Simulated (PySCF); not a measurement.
## Run report: CH7NOSSi3, NMR shielding calculation

System: CH7NOSSi3, SMILES N#C[SiH2]S[SiH2]O[SiH3].
Method: GIAO PW91/aug-cc-pVDZ NMR shielding, non-relativistic, gas phase (PySCF 2.14.0).

The geometry comes from this level: GFN2-xTB. It belongs to a series of runs on one base structure; here: PW91/aug-cc-pVDZ; grid level 4; aux def2-qzvpp-jkfit. Figures and captions count atoms from 1; the log counts them from 0 in places.

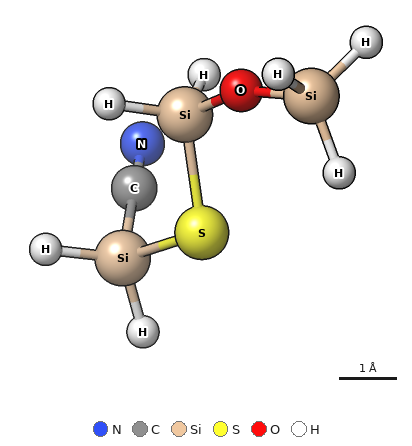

*The input geometry (ball-and-stick view, seen at a tilt).*

Bond lengths as drawn: C–N 1.15 Å, C–Si 1.87 Å, H–Si 1.45 to 1.46 Å, O–Si 1.60 to 1.63 Å and S–Si 2.14 to 2.16 Å.

Key numbers

- outcome: converged
- total energy: −1438.940555 hartree
- HOMO: −6.66 eV
- LUMO: −2.04 eV
- dipole moment: 3.03 D
- isotropic shielding, N: −52.1 ppm
- isotropic shielding, C: 80.0 ppm
- isotropic shielding, Si: 415.1 to 470.5 ppm
- isotropic shielding, S: 769.6 ppm
- isotropic shielding, O: 310.9 ppm
- hardware: 1 CPU thread, shared host
- wall time: 87 s
- peak memory: 0.74 GiB

Remarks

Settings chosen away from the usual ones: PW91/aug-cc-pVDZ; grid level 4; aux def2-qzvpp-jkfit.

The input
```
{"job": {"kind": "nmr", "xc": "PW91", "basis": "aug-cc-pVDZ", "pop": false, "scf": {"aux": "def2-qzvpp-jkfit"}, "grid": 4}, "charge": 0, "multiplicity": 1}
N      3.405771     1.455992     1.318885
C      3.142467     0.494880     0.753943
Si     2.642549    -1.046440    -0.174359
S      0.523092    -1.276448    -0.004776
Si    -0.228562     0.665889    -0.563801
O     -1.824962     0.582803    -0.491029
Si    -3.303613    -0.004154    -0.122177
H      3.219944    -2.204094     0.484812
H      3.047861    -0.822918    -1.558320
H      0.127464     0.911824    -1.952309
H      0.244613     1.635636     0.406264
H     -3.813314     0.895017     0.909204
H     -3.151100    -1.375506     0.350358
H     -4.032889     0.087048    -1.383839
```

The first line tells a small driver script what to run in PySCF; the rest is the geometry in Å.

Launched with:
```bash
OMP_NUM_THREADS=1 python <driver script> task.json out
```

Output
```
final grid: 310144 points
cycle   1  E = -1438.7566067732  dE =  7.507e-01  |g| = 9.471e-01  |ddm| = 1.105e+01
cycle   2  E = -1437.5547139226  dE =  1.202e+00  |g| = 2.489e+00  |ddm| = 5.381e+00
cycle   3  E = -1438.9128236948  dE = -1.358e+00  |g| = 3.178e-01  |ddm| = 4.221e+00
cycle   4  E = -1438.9179528406  dE = -5.129e-03  |g| = 3.114e-01  |ddm| = 9.630e-01
cycle   5  E = -1438.9375047522  dE = -1.955e-02  |g| = 1.095e-01  |ddm| = 5.270e-01
cycle   6  E = -1438.9404184103  dE = -2.914e-03  |g| = 1.920e-02  |ddm| = 2.229e-01
cycle   7  E = -1438.9405408457  dE = -1.224e-04  |g| = 6.353e-03  |ddm| = 6.256e-02
cycle   8  E = -1438.9405539325  dE = -1.309e-05  |g| = 1.410e-03  |ddm| = 1.658e-02
cycle   9  E = -1438.9405545673  dE = -6.349e-07  |g| = 3.737e-04  |ddm| = 4.256e-03
cycle  10  E = -1438.9405546071  dE = -3.977e-08  |g| = 1.431e-04  |ddm| = 1.338e-03
cycle  11  E = -1438.9405546142  dE = -7.064e-09  |g| = 5.481e-05  |ddm| = 5.746e-04
cycle  12  E = -1438.9405546151  dE = -9.636e-10  |g| = 9.915e-06  |ddm| = 1.418e-04
converged SCF energy = -1438.9405546151

GIAO shielding tensors (ppm)
atom      isotropic    diamagn.    paramagn.     s11        s22        s33       span
  0 N      -52.140     310.572    -362.711   -229.178   -211.201    283.960    513.138
  1 C       79.992     268.244    -188.252    -25.265    -18.302    283.544    308.809
  2 Si     470.526     900.955    -430.429    436.008    464.154    511.416     75.408
  3 S      769.553    1061.106    -291.552    708.086    797.426    803.147     95.061
  4 Si     415.066     897.971    -482.905    374.663    400.295    470.239     95.576
  5 O      310.870     393.620     -82.750    231.256    324.101    377.252    145.997
  6 Si     433.220     892.922    -459.702    388.522    397.742    513.396    124.875
  7 H       26.452      26.969      -0.517     22.739     24.368     32.248      9.510
  8 H       26.293      29.558      -3.266     22.276     24.435     32.166      9.890
  9 H       25.556      32.479      -6.923     21.326     24.642     30.701      9.375
 10 H       25.368      33.826      -8.458     20.920     25.175     30.009      9.090
 11 H       26.213      28.703      -2.490     22.558     24.516     31.566      9.008
 12 H       26.175      30.425      -4.250     22.062     25.930     30.535      8.473
 13 H       26.242      27.834      -1.592     22.507     24.545     31.675      9.169
```

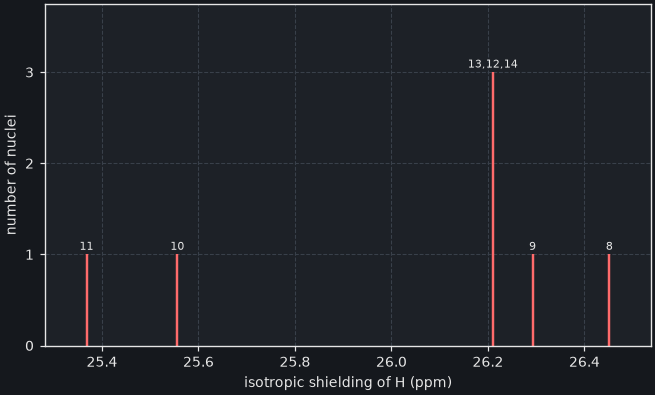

*Isotropic shieldings of the hydrogen nuclei in this fixed geometry, labelled by atom number; shielding grows to the right, so chemical shift grows to the left.*

The least shielded is H11 (25.4 ppm), the most shielded H8 (26.5 ppm).

Hardware: one thread of Arm Neoverse V2. The machine was shared with other jobs.
